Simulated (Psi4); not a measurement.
# CH2BCl2F (SMILES FB(Cl)CCl): B3LYP/6-31G(d) (spherical functions)

What is the energy change on altering one bond length of CH2BCl2F at B3LYP/6-31G* (spherical functions)? 

The results are computed with Psi4 1.11.

## (1) The structure to begin with

CH2BCl2F: 7 atoms, total charge 0, spin state singlet. SMILES: `FB(Cl)CCl`. The shape is that of a PBE0-D4/def2-TZVP optimisation. This is one conformer, not always the lowest.

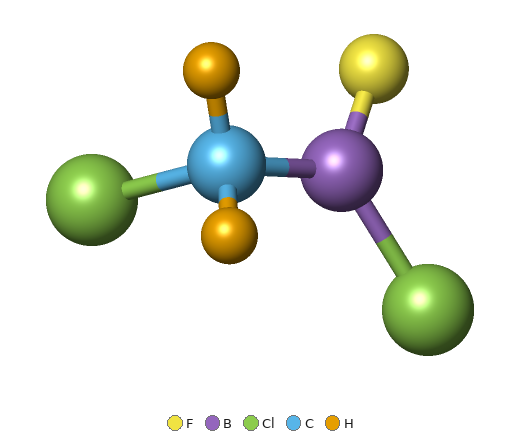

Viewed from a chosen angle; fluorine yellow, boron purple, chlorine green, carbon blue, hydrogen amber.

## (2) The energy at B3LYP/6-31G(d) (spherical functions)

ch2bcl2f.xyz reads:

```xyz
7
CH2BCl2F
F      1.449400    -0.768200     1.018700
B      0.354900    -0.746900     0.290100
Cl    -0.248500    -2.263700    -0.333500
C     -0.356700     0.616100    -0.021200
Cl     0.484700     1.203800    -1.493400
H     -0.209600     1.364300     0.756900
H     -1.413000     0.526600    -0.263300
```

run.py reads:

```python
import numpy as np
from ase.calculators.psi4 import Psi4
from ase.io import read

mol = read('ch2bcl2f.xyz')
calc = Psi4(atoms=mol, method='b3lyp', basis='6-31G*', memory='2200MB', num_threads=1, charge=0, multiplicity=1, label='psi4-calc')
calc.psi4.set_options({'puream': True, 'e_convergence': 1e-09, 'd_convergence': 1e-08, 'scf_type': 'pk', 'dft_radial_points': 99, 'dft_spherical_points': 590})
mol.calc = calc

print(f'energy: {mol.get_potential_energy():.6f} eV')
```

On the command line:

```
$ python run.py
```

psi4-calc.dat:

```text
[...]
  Running in c1 symmetry.
[...]
  Nuclear repulsion =  251.699498113820709
[...]
  Multiplicity = 1
[...]
  Nalpha       = 28
  Nbeta        = 28
[...]
    Number of basis functions: 82
[...]
   @RKS iter   1: -1084.36201089279530   -1.78068e-01   6.38777e-03 DIIS/ADIIS
[...]
   @RKS iter  11: -1084.49175689478443   -1.00044e-11   9.92055e-09 DIIS
[...]
    Orbital Energies [Eh]
    ---------------------
    Doubly Occupied:
       1A   -101.537196     2A   -101.534865     3A    -24.727677
       4A    -10.239017     5A     -9.472023     6A     -9.467173
       7A     -7.232287     8A     -7.230656     9A     -7.227405
      10A     -7.225529    11A     -7.220431    12A     -7.220015
      13A     -6.866289    14A     -1.239737    15A     -0.875105
      16A     -0.852841    17A     -0.693932    18A     -0.572494
      19A     -0.504038    20A     -0.493301    21A     -0.480936
      22A     -0.452825    23A     -0.432022    24A     -0.387659
      25A     -0.355210    26A     -0.338598    27A     -0.312757
      28A     -0.304076
[...]
  @RKS Final Energy: -1084.49175689478443
   => Energetics <=
    Nuclear Repulsion Energy =            251.6994981138207095
    One-Electron Energy =               -1996.9731121036204513
    Two-Electron Energy =                 723.1165345482759221
    DFT Exchange-Correlation Energy =     -62.3346774532605181
    Empirical Dispersion Energy =           0.0000000000000000
    VV10 Nonlocal Energy =                  0.0000000000000000
    Total Energy =                      -1084.4917568947844302
[...]
 Multipole Moments:
 ------------------------------------------------------------------------------------
     Multipole            Electronic (a.u.)      Nuclear  (a.u.)        Total (a.u.)
 ------------------------------------------------------------------------------------
 L = 1.  Multiply by 2.5417464519 to convert [e a0] to [Debye]
 Dipole X            :          2.4158582           -2.8937503           -0.4778921
 Dipole Y            :         -3.1020629            3.3574661            0.2554031
 Dipole Z            :          0.2730580            0.2293251            0.5023831
 Magnitude           :                                                    0.7389184
[...]
```

Standard output:

```text
energy: -29510.523837 eV
```

Wall time 21 s (1 thread of Intel Xeon Platinum 8259CL at 2.50GHz (Skylake/Cascade Lake), shared host); peak memory 1.1 GiB.

## (3) The distorted shape: energy and gradient at B3LYP/6-31G(d) (spherical functions)

calc.py reads:

```python
import psi4

psi4.set_memory(2200000000)
psi4.set_num_threads(1)
psi4.core.set_output_file('ch2bcl2f.out', False)

molecule = psi4.geometry("""
F      1.766298    -0.741349     1.091332
B      0.671798    -0.720049     0.362732
Cl     0.068398    -2.236849    -0.260868
C     -0.039802     0.642951     0.051432
Cl     0.801598     1.230651    -1.420768
H      0.107298     1.391151     0.829532
H     -1.413000     0.526600    -0.263300
symmetry c1
no_reorient
no_com
""")

options = {'basis': '6-31G*', 'puream': True, 'e_convergence': 1e-09, 'd_convergence': 1e-08, 'scf_type': 'pk', 'dft_radial_points': 99, 'dft_spherical_points': 590}
psi4.set_options(options)

energy_value, wavefunction = psi4.gradient("b3lyp", return_wfn=True)
print('gradient / Eh bohr^-1')
print(energy_value.np.round(6))
print(f'energy = {wavefunction.energy():.10f} Eh')
for k, v in sorted(psi4.core.scalar_variables().items()):
    print(f'{k:45s} {v:18.10f}')
```

On the command line:

```
$ python calc.py
```

ch2bcl2f.out:

```text
[...]
  Running in c1 symmetry.
[...]
  Nuclear repulsion =  250.303040810500875
[...]
  Multiplicity = 1
[...]
  Nalpha       = 28
  Nbeta        = 28
[...]
    Number of basis functions: 82
[...]
   @RKS iter   1: -1084.32764912776042   -2.52784e-01   6.17283e-03 DIIS/ADIIS
[...]
   @RKS iter  12: -1084.45488116387446   -2.27374e-13   2.02257e-09 DIIS
[...]
    Orbital Energies [Eh]
    ---------------------
    Doubly Occupied:
       1A   -101.538415     2A   -101.536325     3A    -24.730147
       4A    -10.265318     5A     -9.471141     6A     -9.470598
       7A     -7.234084     8A     -7.231431     9A     -7.226543
      10A     -7.224604    11A     -7.223859    12A     -7.223459
      13A     -6.868627    14A     -1.242017    15A     -0.874053
      16A     -0.852308    17A     -0.680634    18A     -0.571452
      19A     -0.498077    20A     -0.494247    21A     -0.482612
      22A     -0.436970    23A     -0.416371    24A     -0.388998
      25A     -0.354398    26A     -0.337155    27A     -0.309428
      28A     -0.304508
[...]
  @RKS Final Energy: -1084.45488116387446
   => Energetics <=
    Nuclear Repulsion Energy =            250.3030408105008746
    One-Electron Energy =               -1994.1754190740180093
    Two-Electron Energy =                 721.6767330561154949
    DFT Exchange-Correlation Energy =     -62.2592359564728852
    Empirical Dispersion Energy =           0.0000000000000000
    VV10 Nonlocal Energy =                  0.0000000000000000
    Total Energy =                      -1084.4548811638744610
[...]
 Multipole Moments:
 ------------------------------------------------------------------------------------
     Multipole            Electronic (a.u.)      Nuclear  (a.u.)        Total (a.u.)
 ------------------------------------------------------------------------------------
 L = 1.  Multiply by 2.5417464519 to convert [e a0] to [Debye]
 Dipole X            :        -61.8159266           61.4181589           -0.3977677
 Dipole Y            :         41.0948729          -40.8224212            0.2724517
 Dipole Z            :         30.8628341          -30.3817694            0.4810647
 Magnitude           :                                                    0.6810817
[...]
  -Total Gradient:
     Atom            X                  Y                   Z
    ------   -----------------  -----------------  -----------------
       1       -0.004886739443    -0.001381511106    -0.003722497941
       2        0.006236015616     0.001063022486     0.000670239343
       3        0.001974149632     0.006744664707     0.002426155666
       4        0.079885083482     0.007107248481     0.016400941546
       5       -0.002737379418    -0.004354021264     0.007449911332
       6        0.005785160208    -0.001680843674    -0.000138948332
       7       -0.086253341954    -0.007481558053    -0.023069054511
[...]
```

The script printed:

```text
gradient / Eh bohr^-1
[[-0.004887 -0.001382 -0.003722]
 [ 0.006236  0.001063  0.00067 ]
 [ 0.001974  0.006745  0.002426]
 [ 0.079885  0.007107  0.016401]
 [-0.002737 -0.004354  0.00745 ]
 [ 0.005785 -0.001681 -0.000139]
 [-0.086253 -0.007482 -0.023069]]
energy = -1084.4548811639 Eh
CURRENT ENERGY                                  -1084.4548811639
CURRENT REFERENCE ENERGY                        -1084.4548811639
DD SOLVATION ENERGY                                 0.0000000000
DFT FUNCTIONAL TOTAL ENERGY                     -1084.4548811639
DFT TOTAL ENERGY                                -1084.4548811639
DFT VV10 ENERGY                                     0.0000000000
DFT XC ENERGY                                     -62.2592359565
GRID ELECTRONS ALPHA                               27.9999999612
GRID ELECTRONS BETA                                27.9999999612
GRID ELECTRONS TOTAL                               55.9999999224
NUCLEAR REPULSION ENERGY                          250.3030408105
ONE-ELECTRON ENERGY                             -1994.1754190740
PCM POLARIZATION ENERGY                             0.0000000000
PE ENERGY                                           0.0000000000
SCF ITERATION ENERGY                            -1084.4548811639
SCF ITERATIONS                                     12.0000000000
SCF TOTAL ENERGY                                -1084.4548811639
TWO-ELECTRON ENERGY                               721.6767330561
XC GRID RADIAL POINTS                              99.0000000000
XC GRID SPHERICAL POINTS                          590.0000000000
XC GRID TOTAL POINTS                           380817.0000000000
```

Wall time 37 s (1 thread of Intel Xeon Platinum 8259CL at 2.50GHz (Skylake/Cascade Lake), shared host); peak memory 1 GiB.

## (4) Results

At B3LYP/6-31G* (spherical functions):

```
                                                         quantity           value
                                        first shape: total energy  -1084.49176 Eh
                                       first shape: dipole moment          1.88 D
                                         first shape: HOMO energy        -8.27 eV
                                         first shape: LUMO energy        -1.30 eV
                                       first shape: HOMO–LUMO gap         6.97 eV
                                    distorted shape: total energy  -1084.45488 Eh
                                   distorted shape: dipole moment          1.73 D
                                     distorted shape: HOMO energy        -8.29 eV
                                     distorted shape: LUMO energy        -1.33 eV
                                   distorted shape: HOMO–LUMO gap         6.96 eV
                        distorted shape: largest force on an atom      4.607 eV/Å
energy change with the C4–H7 bond stretched from 1.087 to 1.414 Å        1.003 eV
```

With the C4–H7 bond stretched from 1.087 to 1.414 Å the energy rises by 1.00 eV (97 kJ/mol). The first shape isn't relaxed at this level, so the change isn't measured from a minimum.
